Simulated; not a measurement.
Molecular dynamics, with input and output: CH5AlO (part 1 of 2)

The run: molecular dynamics of CH5AlO. Method and program: RKS PBE/def2-SVP.

It belongs to a series of runs on one base structure; here: dynamics from the start. Figures and captions count atoms from 1; the log counts them from 0 in places.

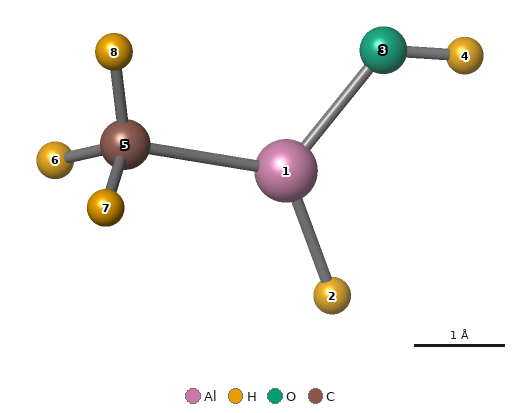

The input geometry (ball-and-stick view, seen at a tilt; atoms are numbered from 1 in the order of the input). Sticks mark near contacts. Bond lengths as drawn: Al–C 1.96 Å, Al–H 1.60 Å, Al–O 1.73 Å, C–H 1.11 Å and H–O 0.97 Å.

## Input file
```yaml
crystal:
  periodic: [false, false, false]
  atoms:
    - { symbol: Al, position_ang: [-0.041195, -0.170918, -0.079787] }
    - { symbol: H, position_ang: [0.143732, -0.154076, 1.514289] }
    - { symbol: O, position_ang: [1.355783, -0.376833, -1.073314] }
    - { symbol: H, position_ang: [2.244367, -0.483243, -0.698311] }
    - { symbol: C, position_ang: [-1.756066, 0.027765, -0.998133] }
    - { symbol: H, position_ang: [-2.46085, -0.78097, -0.707401] }
    - { symbol: H, position_ang: [-2.250084, 0.985749, -0.727491] }
    - { symbol: H, position_ang: [-1.639487, 0.000626, -2.100451] }
basis:
  gaussian: { orbitals: def2-SVP }
hamiltonian:
  xc: pbe
md:
  timestep: 1.0
  n_steps: 100
  ensemble: nvt_langevin
  temperature: 700.0
  initial_velocities: maxwell_boltzmann
  seed: 626998
  friction: 0.005
  masses: [{ species: H, mass: 10.0 }]
```

Run on 1 thread of AMD EPYC (Zen 3), 64 GiB of memory available, shared host.

Command:
```bash
dft run input.yaml --threads 1 --pin off --max-ram 2048MiB --backend cpu --events-out ev --progress --plain --runs-dir out
```

## Output
```
Engine: dft, x86_64-unknown-linux-gnu
Functional definition: PBE
  parameter kappa = 0.804
  parameter beta = 0.06672455060314922
  exchange = pbe_x(kappa = kappa, mu = beta*pi^2/3)
  correlation = pbe_c(beta = beta)
784 factors; their error is unknown
mean field evaluation 1: about -9738.5177 eV, gradient 7.9e1 eV
mean field evaluation 2: about -9671.6493 eV, gradient 1.7e2 eV
mean field evaluation 4: about -9751.2230 eV, gradient 1.4e1 eV
mean field evaluation 8: about -9751.7264 eV, gradient 1.4e-1 eV
mean field evaluation 16: about -9751.6943 eV, gradient 3.9e-5 eV
mean field -9751.69432583 eV, -358.3681565385 hartree, gradient 3.9e-5 eV, S^2 0.000000; 0 other end points of the search recorded, 0 dependent functions left out
the calculation of the forces begins
reference -9751.69436242 eV, -358.3681578832 hartree; 16, 16 occupied and 55, 55 virtual orbitals, 784 factors
md step     0: t =     0.00 fs  T =   612.5 K  F+E_penalty+E_count = -9751.69432583 eV  E_kin = 0.633374 eV  (24 SCF iters)
these checks for a lower state are left out or cut short: starts, cluster_reference, orbital_swaps, neighbouring_geometries, increment
784 factors; their error is unknown
mean field -9751.67089051 eV, -358.3672953063 hartree, gradient 2.0e-5 eV, S^2 0.000000; 0 other end points of the search recorded, 0 dependent functions left out
the calculation of the forces begins
reference -9751.67092713 eV, -358.3672966521 hartree; 16, 16 occupied and 55, 55 virtual orbitals, 784 factors
md step     1: t =     1.00 fs  T =   637.7 K  F+E_penalty+E_count = -9751.67089051 eV  E_kin = 0.659481 eV  (27 SCF iters)
[... from here on the SCF iterations and repeated set-up lines of each step are left out, up to the last step ...]
md step     2: t =     2.00 fs  T =   547.0 K  F+E_penalty+E_count = -9751.60733595 eV  E_kin = 0.565690 eV  (27 SCF iters)
md step     3: t =     3.00 fs  T =   476.2 K  F+E_penalty+E_count = -9751.52057124 eV  E_kin = 0.492458 eV  (27 SCF iters)
md step     4: t =     4.00 fs  T =   384.6 K  F+E_penalty+E_count = -9751.42884943 eV  E_kin = 0.397660 eV  (27 SCF iters)
md step     5: t =     5.00 fs  T =   299.4 K  F+E_penalty+E_count = -9751.35025798 eV  E_kin = 0.309653 eV  (27 SCF iters)
md step     6: t =     6.00 fs  T =   252.8 K  F+E_penalty+E_count = -9751.30230695 eV  E_kin = 0.261403 eV  (27 SCF iters)
md step     7: t =     7.00 fs  T =   244.1 K  F+E_penalty+E_count = -9751.29169534 eV  E_kin = 0.252371 eV  (27 SCF iters)
md step     8: t =     8.00 fs  T =   250.6 K  F+E_penalty+E_count = -9751.31362763 eV  E_kin = 0.259190 eV  (29 SCF iters)
md step     9: t =     9.00 fs  T =   271.7 K  F+E_penalty+E_count = -9751.35308185 eV  E_kin = 0.280999 eV  (29 SCF iters)
md step    10: t =    10.00 fs  T =   318.8 K  F+E_penalty+E_count = -9751.39883059 eV  E_kin = 0.329677 eV  (29 SCF iters)
md step    11: t =    11.00 fs  T =   372.3 K  F+E_penalty+E_count = -9751.44146513 eV  E_kin = 0.384976 eV  (28 SCF iters)
md step    12: t =    12.00 fs  T =   427.3 K  F+E_penalty+E_count = -9751.46812116 eV  E_kin = 0.441824 eV  (28 SCF iters)
md step    13: t =    13.00 fs  T =   428.8 K  F+E_penalty+E_count = -9751.47207869 eV  E_kin = 0.443414 eV  (28 SCF iters)
md step    14: t =    14.00 fs  T =   407.4 K  F+E_penalty+E_count = -9751.45215953 eV  E_kin = 0.421304 eV  (28 SCF iters)
md step    15: t =    15.00 fs  T =   388.7 K  F+E_penalty+E_count = -9751.41106276 eV  E_kin = 0.401953 eV  (28 SCF iters)
md step    16: t =    16.00 fs  T =   347.8 K  F+E_penalty+E_count = -9751.35466861 eV  E_kin = 0.359649 eV  (28 SCF iters)
md step    17: t =    17.00 fs  T =   285.5 K  F+E_penalty+E_count = -9751.28998781 eV  E_kin = 0.295222 eV  (26 SCF iters)
md step    18: t =    18.00 fs  T =   236.5 K  F+E_penalty+E_count = -9751.23325932 eV  E_kin = 0.244572 eV  (29 SCF iters)
md step    19: t =    19.00 fs  T =   228.2 K  F+E_penalty+E_count = -9751.20453999 eV  E_kin = 0.235971 eV  (28 SCF iters)
md step    20: t =    20.00 fs  T =   286.3 K  F+E_penalty+E_count = -9751.21796436 eV  E_kin = 0.296040 eV  (27 SCF iters)
md step    21: t =    21.00 fs  T =   358.4 K  F+E_penalty+E_count = -9751.27170472 eV  E_kin = 0.370564 eV  (27 SCF iters)
md step    22: t =    22.00 fs  T =   413.9 K  F+E_penalty+E_count = -9751.34724588 eV  E_kin = 0.427967 eV  (27 SCF iters)
md step    23: t =    23.00 fs  T =   525.8 K  F+E_penalty+E_count = -9751.42432508 eV  E_kin = 0.543689 eV  (27 SCF iters)
md step    24: t =    24.00 fs  T =   555.6 K  F+E_penalty+E_count = -9751.48360122 eV  E_kin = 0.574567 eV  (27 SCF iters)
md step    25: t =    25.00 fs  T =   546.0 K  F+E_penalty+E_count = -9751.51535407 eV  E_kin = 0.564653 eV  (27 SCF iters)
md step    26: t =    26.00 fs  T =   578.9 K  F+E_penalty+E_count = -9751.51882541 eV  E_kin = 0.598650 eV  (27 SCF iters)
md step    27: t =    27.00 fs  T =   549.8 K  F+E_penalty+E_count = -9751.49200841 eV  E_kin = 0.568566 eV  (27 SCF iters)
md step    28: t =    28.00 fs  T =   485.9 K  F+E_penalty+E_count = -9751.43776139 eV  E_kin = 0.502427 eV  (27 SCF iters)
md step    29: t =    29.00 fs  T =   419.2 K  F+E_penalty+E_count = -9751.36767614 eV  E_kin = 0.433529 eV  (27 SCF iters)
md step    30: t =    30.00 fs  T =   408.9 K  F+E_penalty+E_count = -9751.29597567 eV  E_kin = 0.422834 eV  (27 SCF iters)
md step    31: t =    31.00 fs  T =   337.3 K  F+E_penalty+E_count = -9751.23496821 eV  E_kin = 0.348772 eV  (28 SCF iters)
md step    32: t =    32.00 fs  T =   302.3 K  F+E_penalty+E_count = -9751.19889690 eV  E_kin = 0.312626 eV  (28 SCF iters)
md step    33: t =    33.00 fs  T =   269.1 K  F+E_penalty+E_count = -9751.19771947 eV  E_kin = 0.278230 eV  (28 SCF iters)
md step    34: t =    34.00 fs  T =   285.9 K  F+E_penalty+E_count = -9751.22988536 eV  E_kin = 0.295693 eV  (28 SCF iters)
md step    35: t =    35.00 fs  T =   339.2 K  F+E_penalty+E_count = -9751.29271140 eV  E_kin = 0.350720 eV  (28 SCF iters)
md step    36: t =    36.00 fs  T =   396.8 K  F+E_penalty+E_count = -9751.37577042 eV  E_kin = 0.410359 eV  (26 SCF iters)
md step    37: t =    37.00 fs  T =   458.3 K  F+E_penalty+E_count = -9751.45895162 eV  E_kin = 0.473968 eV  (27 SCF iters)
md step    38: t =    38.00 fs  T =   521.2 K  F+E_penalty+E_count = -9751.52734327 eV  E_kin = 0.538941 eV  (27 SCF iters)
md step    39: t =    39.00 fs  T =   584.8 K  F+E_penalty+E_count = -9751.56741681 eV  E_kin = 0.604701 eV  (27 SCF iters)
md step    40: t =    40.00 fs  T =   575.4 K  F+E_penalty+E_count = -9751.56771058 eV  E_kin = 0.594968 eV  (27 SCF iters)
md step    41: t =    41.00 fs  T =   524.0 K  F+E_penalty+E_count = -9751.52872843 eV  E_kin = 0.541840 eV  (27 SCF iters)
md step    42: t =    42.00 fs  T =   408.2 K  F+E_penalty+E_count = -9751.46376731 eV  E_kin = 0.422118 eV  (27 SCF iters)
md step    43: t =    43.00 fs  T =   371.4 K  F+E_penalty+E_count = -9751.39309032 eV  E_kin = 0.384024 eV  (27 SCF iters)
md step    44: t =    44.00 fs  T =   341.3 K  F+E_penalty+E_count = -9751.33125837 eV  E_kin = 0.352937 eV  (27 SCF iters)
md step    45: t =    45.00 fs  T =   315.4 K  F+E_penalty+E_count = -9751.29055356 eV  E_kin = 0.326177 eV  (27 SCF iters)
md step    46: t =    46.00 fs  T =   339.9 K  F+E_penalty+E_count = -9751.27693639 eV  E_kin = 0.351497 eV  (27 SCF iters)
md step    47: t =    47.00 fs  T =   352.7 K  F+E_penalty+E_count = -9751.28774879 eV  E_kin = 0.364722 eV  (28 SCF iters)
md step    48: t =    48.00 fs  T =   410.4 K  F+E_penalty+E_count = -9751.31445032 eV  E_kin = 0.424376 eV  (28 SCF iters)
md step    49: t =    49.00 fs  T =   468.6 K  F+E_penalty+E_count = -9751.35078661 eV  E_kin = 0.484552 eV  (28 SCF iters)
md step    50: t =    50.00 fs  T =   524.5 K  F+E_penalty+E_count = -9751.38707198 eV  E_kin = 0.542360 eV  (26 SCF iters)
md step    51: t =    51.00 fs  T =   583.3 K  F+E_penalty+E_count = -9751.41173339 eV  E_kin = 0.603218 eV  (27 SCF iters)
md step    52: t =    52.00 fs  T =   583.0 K  F+E_penalty+E_count = -9751.41711143 eV  E_kin = 0.602911 eV  (27 SCF iters)
md step    53: t =    53.00 fs  T =   551.6 K  F+E_penalty+E_count = -9751.40245632 eV  E_kin = 0.570433 eV  (28 SCF iters)
md step    54: t =    54.00 fs  T =   519.9 K  F+E_penalty+E_count = -9751.37163733 eV  E_kin = 0.537585 eV  (28 SCF iters)
md step    55: t =    55.00 fs  T =   486.6 K  F+E_penalty+E_count = -9751.32776371 eV  E_kin = 0.503154 eV  (28 SCF iters)
md step    56: t =    56.00 fs  T =   456.5 K  F+E_penalty+E_count = -9751.27785835 eV  E_kin = 0.472017 eV  (26 SCF iters)
md step    57: t =    57.00 fs  T =   434.2 K  F+E_penalty+E_count = -9751.23426600 eV  E_kin = 0.449026 eV  (28 SCF iters)
md step    58: t =    58.00 fs  T =   410.9 K  F+E_penalty+E_count = -9751.20601178 eV  E_kin = 0.424876 eV  (28 SCF iters)
md step    59: t =    59.00 fs  T =   387.9 K  F+E_penalty+E_count = -9751.20082882 eV  E_kin = 0.401138 eV  (28 SCF iters)
md step    60: t =    60.00 fs  T =   424.4 K  F+E_penalty+E_count = -9751.22570319 eV  E_kin = 0.438901 eV  (28 SCF iters)
md step    61: t =    61.00 fs  T =   489.8 K  F+E_penalty+E_count = -9751.28209758 eV  E_kin = 0.506460 eV  (27 SCF iters)
md step    62: t =    62.00 fs  T =   575.4 K  F+E_penalty+E_count = -9751.35783000 eV  E_kin = 0.594977 eV  (27 SCF iters)
md step    63: t =    63.00 fs  T =   651.3 K  F+E_penalty+E_count = -9751.43261104 eV  E_kin = 0.673475 eV  (27 SCF iters)
md step    64: t =    64.00 fs  T =   744.6 K  F+E_penalty+E_count = -9751.48614080 eV  E_kin = 0.769999 eV  (27 SCF iters)
md step    65: t =    65.00 fs  T =   792.1 K  F+E_penalty+E_count = -9751.49920779 eV  E_kin = 0.819109 eV  (27 SCF iters)
md step    66: t =    66.00 fs  T =   765.0 K  F+E_penalty+E_count = -9751.46143257 eV  E_kin = 0.791041 eV  (27 SCF iters)
md step    67: t =    67.00 fs  T =   694.8 K  F+E_penalty+E_count = -9751.37514842 eV  E_kin = 0.718433 eV  (27 SCF iters)
md step    68: t =    68.00 fs  T =   580.1 K  F+E_penalty+E_count = -9751.26056167 eV  E_kin = 0.599861 eV  (27 SCF iters)
md step    69: t =    69.00 fs  T =   472.9 K  F+E_penalty+E_count = -9751.14564326 eV  E_kin = 0.489063 eV  (27 SCF iters)
md step    70: t =    70.00 fs  T =   378.5 K  F+E_penalty+E_count = -9751.06184065 eV  E_kin = 0.391358 eV  (28 SCF iters)
md step    71: t =    71.00 fs  T =   403.0 K  F+E_penalty+E_count = -9751.03734741 eV  E_kin = 0.416768 eV  (28 SCF iters)
md step    72: t =    72.00 fs  T =   425.3 K  F+E_penalty+E_count = -9751.07312011 eV  E_kin = 0.439748 eV  (28 SCF iters)
md step    73: t =    73.00 fs  T =   508.5 K  F+E_penalty+E_count = -9751.14132071 eV  E_kin = 0.525881 eV  (27 SCF iters)
md step    74: t =    74.00 fs  T =   594.3 K  F+E_penalty+E_count = -9751.21293199 eV  E_kin = 0.614529 eV  (27 SCF iters)
md step    75: t =    75.00 fs  T =   666.2 K  F+E_penalty+E_count = -9751.26611517 eV  E_kin = 0.688878 eV  (25 SCF iters)
md step    76: t =    76.00 fs  T =   737.7 K  F+E_penalty+E_count = -9751.28944546 eV  E_kin = 0.762810 eV  (27 SCF iters)
md step    77: t =    77.00 fs  T =   779.4 K  F+E_penalty+E_count = -9751.28801209 eV  E_kin = 0.805948 eV  (27 SCF iters)
md step    78: t =    78.00 fs  T =   740.1 K  F+E_penalty+E_count = -9751.26781389 eV  E_kin = 0.765311 eV  (27 SCF iters)
md step    79: t =    79.00 fs  T =   683.0 K  F+E_penalty+E_count = -9751.23251489 eV  E_kin = 0.706309 eV  (27 SCF iters)
md step    80: t =    80.00 fs  T =   635.8 K  F+E_penalty+E_count = -9751.18530298 eV  E_kin = 0.657515 eV  (27 SCF iters)
md step    81: t =    81.00 fs  T =   591.9 K  F+E_penalty+E_count = -9751.13522387 eV  E_kin = 0.612052 eV  (27 SCF iters)
md step    82: t =    82.00 fs  T =   494.6 K  F+E_penalty+E_count = -9751.09254695 eV  E_kin = 0.511436 eV  (27 SCF iters)
md step    83: t =    83.00 fs  T =   445.9 K  F+E_penalty+E_count = -9751.06591350 eV  E_kin = 0.461060 eV  (28 SCF iters)
md step    84: t =    84.00 fs  T =   423.9 K  F+E_penalty+E_count = -9751.06115846 eV  E_kin = 0.438364 eV  (28 SCF iters)
md step    85: t =    85.00 fs  T =   409.9 K  F+E_penalty+E_count = -9751.07620091 eV  E_kin = 0.423869 eV  (28 SCF iters)
md step    86: t =    86.00 fs  T =   482.4 K  F+E_penalty+E_count = -9751.11039261 eV  E_kin = 0.498793 eV  (28 SCF iters)
md step    87: t =    87.00 fs  T =   523.6 K  F+E_penalty+E_count = -9751.16050663 eV  E_kin = 0.541492 eV  (28 SCF iters)
md step    88: t =    88.00 fs  T =   582.4 K  F+E_penalty+E_count = -9751.21608736 eV  E_kin = 0.602253 eV  (27 SCF iters)
md step    89: t =    89.00 fs  T =   635.2 K  F+E_penalty+E_count = -9751.26833142 eV  E_kin = 0.656875 eV  (27 SCF iters)
md step    90: t =    90.00 fs  T =   679.5 K  F+E_penalty+E_count = -9751.30830436 eV  E_kin = 0.702663 eV  (27 SCF iters)
md step    91: t =    91.00 fs  T =   711.3 K  F+E_penalty+E_count = -9751.32734331 eV  E_kin = 0.735517 eV  (27 SCF iters)
md step    92: t =    92.00 fs  T =   686.2 K  F+E_penalty+E_count = -9751.32074460 eV  E_kin = 0.709559 eV  (27 SCF iters)
md step    93: t =    93.00 fs  T =   639.4 K  F+E_penalty+E_count = -9751.28536455 eV  E_kin = 0.661154 eV  (27 SCF iters)
md step    94: t =    94.00 fs  T =   560.1 K  F+E_penalty+E_count = -9751.22607043 eV  E_kin = 0.579217 eV  (26 SCF iters)
md step    95: t =    95.00 fs  T =   491.3 K  F+E_penalty+E_count = -9751.16017812 eV  E_kin = 0.508092 eV  (27 SCF iters)
md step    96: t =    96.00 fs  T =   433.2 K  F+E_penalty+E_count = -9751.11329641 eV  E_kin = 0.447912 eV  (27 SCF iters)
md step    97: t =    97.00 fs  T =   399.3 K  F+E_penalty+E_count = -9751.10583003 eV  E_kin = 0.412866 eV  (27 SCF iters)
md step    98: t =    98.00 fs  T =   392.1 K  F+E_penalty+E_count = -9751.14146773 eV  E_kin = 0.405426 eV  (28 SCF iters)
```

Run time: the PBE/def2-SVP dynamics run behind this (8 atoms in its input) took 4.3 min (wall time) on one thread of AMD EPYC 7R43 (Zen 3). The machine was shared, so the time is rough. The program was a development build.
